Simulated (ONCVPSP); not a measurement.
## Cu: pseudopotential generation

Copper (Cu, Z = 29), core [Ne], reference valence 3s2 3p6 3d9 (an ion of charge +2), valence charge 19. Computed at this level: ONCV potential, LDA (Perdew-Wang 92), scalar-relativistic, made with ONCVPSP 4.0.1.

**Input file**
```
# ATOM AND REFERENCE CONFIGURATION
# atsym  z   nc   nv     iexc    psfile
  Cu 29.00    3    3  -001012      upf
#
#   n    l    f
    1    0    2.00
    2    0    2.00
    2    1    6.00
    3    0    2.00
    3    1    6.00
    3    2    9.00
#
# PSEUDOPOTENTIAL AND OPTIMIZATION
# lmax
    2
#
#   l,   rc,      ep,       ncon, nbas, qcut
    0    0.90    0.00    3    8    7.40
    1    0.80    0.00    4    7    8.00
    2    0.95    0.00    3    8   14.60
#
# LOCAL POTENTIAL
# lloc, lpopt,  rc(5),   dvloc0
    4    5    0.70    3.00
#
# VANDERBILT-KLEINMAN-BYLANDER PROJECTORs
# l, nproj, debl
    0    1    0.60
    1    2    2.20
    2    2    1.00
#
# MODEL CORE CHARGE
# icmod, fcfact, rcfact
    3    2.25    1.35
#
# LOG DERIVATIVE ANALYSIS
# epsh1, epsh2, depsh
   -7.00    5.00    0.04
#
# OUTPUT GRID
# rlmax, drl
    6.00    0.01
#
# TEST CONFIGURATIONS
# ncnf
    4
# nvcnf
#   n    l    f
    4
    3    0    2.00
    3    1    6.00
    3    2   10.00
    4    0    1.00
#
    3
    3    0    2.00
    3    1    6.00
    3    2   10.00
#
    3
    3    0    2.00
    3    1    6.00
    3    2    8.00
#
    4
    3    0    2.00
    3    1    5.00
    3    2   10.00
    4    0    1.00
#
```

Hardware: 1 CPU thread, shared host.

Command:
```bash
oncvpsp.x < Cu.dat > Cu.out
```

**Log (extracts)**
```
ONCVPSP  (Optimized Norm-Conservinng Vanderbilt PSeudopotential)
scalar-relativistic version 4.0.1

#   n    l    f        energy (Ha)
    1    0    2.00    -3.2556607E+02
    2    0    2.00    -3.9917286E+01
    2    1    6.00    -3.4626004E+01
    3    0    2.00    -5.1374196E+00
    3    1    6.00    -3.5857915E+00
    3    2    9.00    -1.1019525E+00

Reference configufation results
  iterations    24
  all-electron total energy (Ha)   -1.65115671D+03

Begin loop to  construct optimized pseudo wave functions
and semi-local pseudopoentials for all angular momenta

Calculating optimized projector #   1

 for l=   0

    Fraction of norm inside rc  0.784876
    Optimizing pswf for qcut=   7.40 a_B^-1,  ecut=  27.35 Ha
    Residual kinetic energy error=  8.74D-03 Ha

    Energy error per electron        Cutoff
         Ha          eV             Ha
         0.01000     0.27211       26.25
         0.00100     0.02721      221.24
         0.00010     0.00272      397.94

WARNING wellstate: negative energy specified for n= 4 l=  1
WARNING scattering state with energy  0.25000000
WARNING will be used for the first projector

   Wellstate for l =  1  n =  5
     eigenvalue =   0.2500
     asymptotic potential =   0.7500
     half-point radius =  4.0153

Calculating optimized projector #   1

 for l=   1

    Fraction of norm inside rc  0.630354
    Optimizing pswf for qcut=   8.03 a_B^-1,  ecut=  32.20 Ha
    Residual kinetic energy error=  1.44D-02 Ha

    Energy error per electron        Cutoff
         Ha          eV             Ha
         0.01000     0.27211       33.51
         0.00100     0.02721       65.86
         0.00010     0.00272      130.63
         0.00001     0.00027      164.81

Calculating optimized projector #   2

 for l=   1

    Fraction of norm inside rc  0.019956
    Optimizing pswf for qcut=   8.03 a_B^-1,  ecut=  32.20 Ha
    Residual kinetic energy error=  1.45D-03 Ha

    Energy error per electron        Cutoff
         Ha          eV             Ha
         0.01000     0.27211       23.65
         0.00100     0.02721       33.52
         0.00010     0.00272       61.40
         0.00001     0.00027      130.42

WARNING wellstate: negative energy specified for n= 4 l=  2
WARNING scattering state with energy  0.25000000
WARNING will be used for the first projector

   Wellstate for l =  2  n =  4
     eigenvalue =   0.2500
     asymptotic potential =   0.7500
     half-point radius =  2.5082

Calculating optimized projector #   1

 for l=   2

    Fraction of norm inside rc  0.618001
    Optimizing pswf for qcut=  14.59 a_B^-1,  ecut= 106.42 Ha
    Residual kinetic energy error=  2.80D-05 Ha

    Energy error per electron        Cutoff
         Ha          eV             Ha
         0.01000     0.27211       76.26
         0.00100     0.02721       89.38
         0.00010     0.00272       99.80
         0.00001     0.00027      222.03

Calculating optimized projector #   2

 for l=   2

    Fraction of norm inside rc  0.072192
    Optimizing pswf for qcut=  14.59 a_B^-1,  ecut= 106.42 Ha
    Residual kinetic energy error=  8.30D-06 Ha

    Energy error per electron        Cutoff
         Ha          eV             Ha
         0.01000     0.27211       65.99
         0.00100     0.02721       82.64
         0.00010     0.00272       95.31
         0.00001     0.00027      105.50

Construct Vanderbilt / Kleinmman-Bylander projectors

B matrix Hermiticity error, ll=   1
   1   2   -3.9494E-04

  Orthonormal projector coefficients  1.0257E+01  1.4011E+00

B matrix Hermiticity error, ll=   2
   1   2    1.6803E-04

  Orthonormal projector coefficients -1.1798E+01 -3.4790E+00

Model core correction analysis
  based on d2Exc/dn_idn_j

d2excae - all-electron derivatives

   -4.148244D-02   -3.894531D-02   -3.016884D-02
   -3.894541D-02   -3.754169D-02   -2.964053D-02
   -3.016908D-02   -2.964068D-02   -2.786499D-02

d2excps - pseudofunction derivatives with no core correction

   -4.738620D-02   -4.142433D-02   -3.374096D-02
   -4.142471D-02   -4.006526D-02   -3.369144D-02
   -3.374128D-02   -3.369159D-02   -3.060054D-02

rms 2nd derivative error    3.641411E-03

rmatch, rhocmatch    0.3500   79.7466

Teter function model core charge with specified parameters

d2excps - pseudofunction derivatives with core correction

   -4.127942D-02   -3.888205D-02   -3.215212D-02
   -3.888205D-02   -3.860195D-02   -3.265202D-02
   -3.215226D-02   -3.265215D-02   -2.982400D-02

rms 2nd derivative error    1.856384E-03

Pseudoatom total energy -195.119257

Diagnostic tests using Vanderbilt-Kleinman-Bylander pseudopotentials
  1 or more projectors used as specified by nproj input data

   l    rcore       rmatch      e in        delta e   norm test  slope test

   0   0.9005441   0.9278866  -5.1374196   0.0006641   1.0000023   1.0002011

   1   0.8037914   0.8281963  -3.5857915  -0.0000607   1.0002227   1.0003012
   1   0.8037914   0.8281963   0.2500000   0.0000671   1.0005524   1.0005524

   2   0.9503571   0.9792120  -1.1019525  -0.0000888   1.0001349   1.0000284
   2   0.9503571   0.9792120   0.2500000  -0.0000634   1.0003155   1.0003155

 Testing for bound ghosts
   n   l    E NL Schr. Eq   E Basis Diag.   E Cutoff

   1   0       -5.136756       -5.136751    232.56

   2   1       -3.585852       -3.581890    343.54

   3   2       -1.102041       -1.085000    381.04

 Testing for highly-localized positive-energy ghosts
       l    <radius>/rc     E Basis Diag.   E Cutoff

Test configuration 0

   n   l     f        eae           eps        diff
   1   0  2.0000 -325.56606652
   2   0  2.0000  -39.91728589
   2   1  6.0000  -34.62600406
   3   0  2.0000   -5.13741963   -5.13675557    6.64D-04
   3   1  6.0000   -3.58579148   -3.58585219   -6.07D-05
   3   2  9.0000   -1.10195248   -1.10204130   -8.88D-05

    Total energies and differences
      AE_ref= -1.65115671D+03  AE_tst= -1.65115671D+03  dif=  0.00D+00
      PS_ref= -1.95119257D+02  PS_tst= -1.95119257D+02  dif=  5.68D-14
      PSP excitation error= -5.68D-14

Test configuration 1

   n   l     f        eae           eps        diff
   1   0  2.0000 -324.61996195
   2   0  2.0000  -38.96871653
   2   1  6.0000  -33.67802090
   3   0  2.0000   -4.19494765   -4.18393512    1.10D-02
   3   1  6.0000   -2.64713068   -2.63749485    9.64D-03
   3   2 10.0000   -0.19566612   -0.18688951    8.78D-03
   4   0  1.0000   -0.17853985   -0.18921327   -1.07D-02

    Total energies and differences
      AE_ref= -1.65115671D+03  AE_tst= -1.65226354D+03  dif= -1.11D+00
      PS_ref= -1.95119257D+02  PS_tst= -1.96241857D+02  dif= -1.12D+00
      PSP excitation error=  1.58D-02

Test configuration 2

   n   l     f        eae           eps        diff
   1   0  2.0000 -324.93950587
   2   0  2.0000  -39.27851046
   2   1  6.0000  -33.98869132
   3   0  2.0000   -4.51415194   -4.51291029    1.24D-03
   3   1  6.0000   -2.96742625   -2.96692530    5.01D-04
   3   2 10.0000   -0.51474213   -0.51481010   -6.80D-05

    Total energies and differences
      AE_ref= -1.65115671D+03  AE_tst= -1.65195377D+03  dif= -7.97D-01
      PS_ref= -1.95119257D+02  PS_tst= -1.95916489D+02  dif= -7.97D-01
      PSP excitation error=  1.65D-04

Test configuration 3

   n   l     f        eae           eps        diff
   1   0  2.0000 -326.33765681
   2   0  2.0000  -40.70874886
   2   1  6.0000  -35.41544802
   3   0  2.0000   -5.88589633   -5.88673508   -8.39D-04
   3   1  6.0000   -4.32660177   -4.32728014   -6.78D-04
   3   2  8.0000   -1.80999410   -1.80914433    8.50D-04

    Total energies and differences
      AE_ref= -1.65115671D+03  AE_tst= -1.64970991D+03  dif=  1.45D+00
      PS_ref= -1.95119257D+02  PS_tst= -1.93672606D+02  dif=  1.45D+00
      PSP excitation error=  1.45D-04

Test configuration 4

   n   l     f        eae           eps        diff
   1   0  2.0000 -325.36473794
   2   0  2.0000  -39.58919662
   2   1  6.0000  -34.31291538
   3   0  2.0000   -4.77724639   -4.75862130    1.86D-02
   3   1  5.0000   -3.22458660   -3.20619284    1.84D-02
   3   2 10.0000   -0.73536438   -0.72205062    1.33D-02
   4   0  1.0000   -0.51546968   -0.53599732   -2.05D-02

    Total energies and differences
      AE_ref= -1.65115671D+03  AE_tst= -1.64934312D+03  dif=  1.81D+00
      PS_ref= -1.95119257D+02  PS_tst= -1.93334359D+02  dif=  1.78D+00
      PSP excitation error=  2.87D-02
```

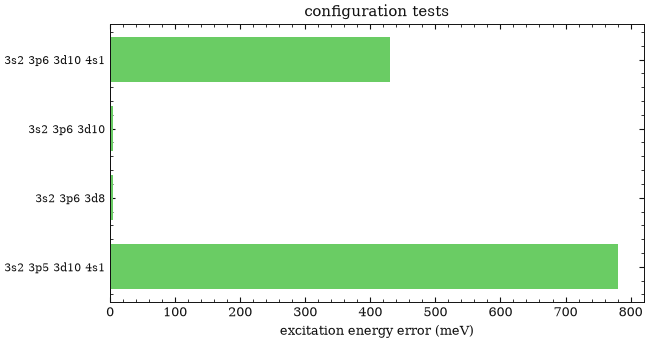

Fig. 1: Errors, all-electron minus pseudo, of the energies of valence configurations relative to the unpolarised reference 3s2 3p6 3d9.

- Worst configuration: 3s2 3p5 3d10 4s1 (charge +1): the error is +781 meV on an all-electron energy of +49.35 eV relative to the reference, or 1.6 %.
- Configurations within 10 meV and within 50 meV: 2 and 2 of 4.
- Errors in meV: 3s2 3p6 3d10 4s1: +430; 3s2 3p6 3d10: +4.5; 3s2 3p6 3d8: +3.9; 3s2 3p5 3d10 4s1: +781.

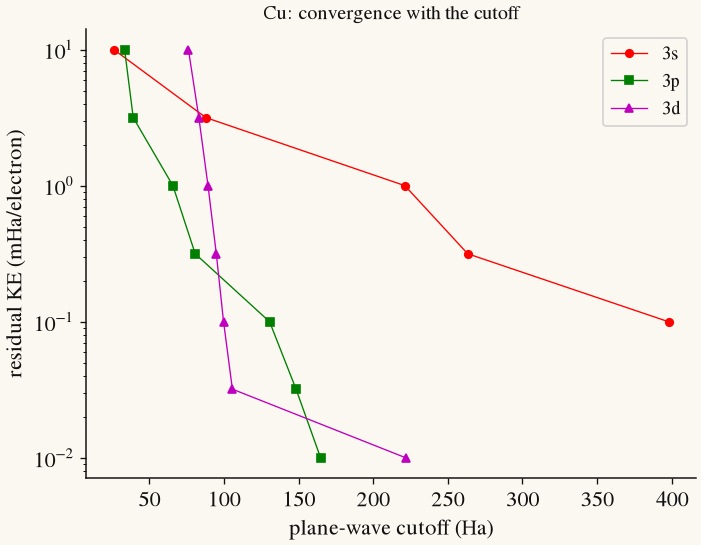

Fig. 2: Residual kinetic energy of the pseudo-waves (the first of each channel, and further valence shells) beyond the plane-wave cutoff, as the generator prints it.

- Cutoffs for 1 mHa per electron: 3s: 221 Ha; 3d: 89 Ha; 3p: 66 Ha.
- Cutoffs for the occupied states: 221 Ha for 1 mHa and 398 Ha for 0.1 mHa per electron. The first is set by 3s.
- Hardest wave at 1 mHa per electron: 3s, with rc = 0.90 bohr and qcut = 7.4 1/bohr. The optimisation minimises, but can't always remove, the kinetic energy above qcut²/2 = 27.4 Ha, and a larger rc would as a rule soften the wave at some cost in transferability.

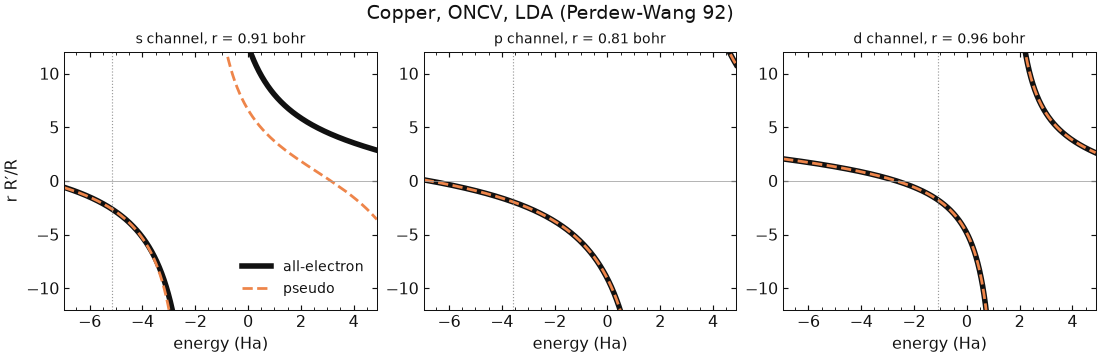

Fig. 3: Logarithmic derivatives r R′/R at the test radius against energy, all-electron atom (solid) and pseudo-atom (dashed). Here R(r) is the radial function. The dotted line marks the reference energy of the channel. Not drawn: f: not judged.

- Zeros of the logarithmic derivative: s: all-electron nowhere, pseudo 3.1 Ha; p: all-electron -6.7 Ha, pseudo -6.7 Ha; d: all-electron -2.7 Ha, pseudo -2.7 Ha.
- Poles, where the radial function vanishes at the test radius: s: all-electron at -1.6 Ha, pseudo at -1.9 Ha; p: all-electron at 2.3 Ha, pseudo at 2.3 Ha; d: all-electron at 1.4 Ha, pseudo at 1.4 Ha.

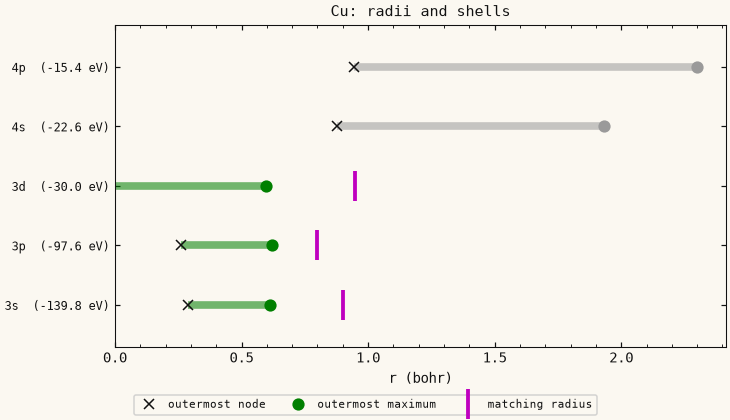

Fig. 4: Outer shells of the all-electron reference atom: each bar runs from the outermost node (or the nucleus) to the outermost maximum of u(r); the tick is the radius chosen for the pseudo-wave. Shells without a tick have no pseudo-wave of their own. Levels, nodes and maxima are from ld1.x, scalar-relativistic.

- Radii against the shells: 3s: 0.90 bohr, outside the maximum; 3p: 0.80 bohr, outside the maximum; 3d: 0.95 bohr, outside the maximum.

**Key numbers**

- outcome: generated
- cutoffs needed: 221 Ha and 398 Ha (the cutoffs at which the residual kinetic energy of the hardest occupied pseudo-wave falls to 1 and 0.1 mHa per electron)
- ghost test: no bound ghost flagged; no localised positive-energy state flagged
- largest excitation error: +781 meV (all-electron minus pseudo) for 3s2 3p5 3d10 4s1, out of 4 test configurations
- rms error of d²Exc/dni dnj: 3.64 mHa without and 1.86 mHa with the model core
- range over which the phases arctan(r R′/R) at the test radius agree within 0.05 rad (a looser test near the poles than one of phase shifts): s: up to about -0.6 Ha; p: over the whole range computed; d: over the whole range computed; f: not judged, local potential alone
- wall time: 3.3 s

**Remarks**

An excitation error of 781 meV in its own tests makes this a poorly transferable potential. The scattering phases part by more than π/2 and stay apart in s from about 3.3 Ha: a level there is either far displaced or one that only the pseudo-atom has. Warnings of the program, in the generation or the tests: wellstate: negative energy specified for n= 4 l= 1; wellstate: negative energy specified for n= 4 l= 2.
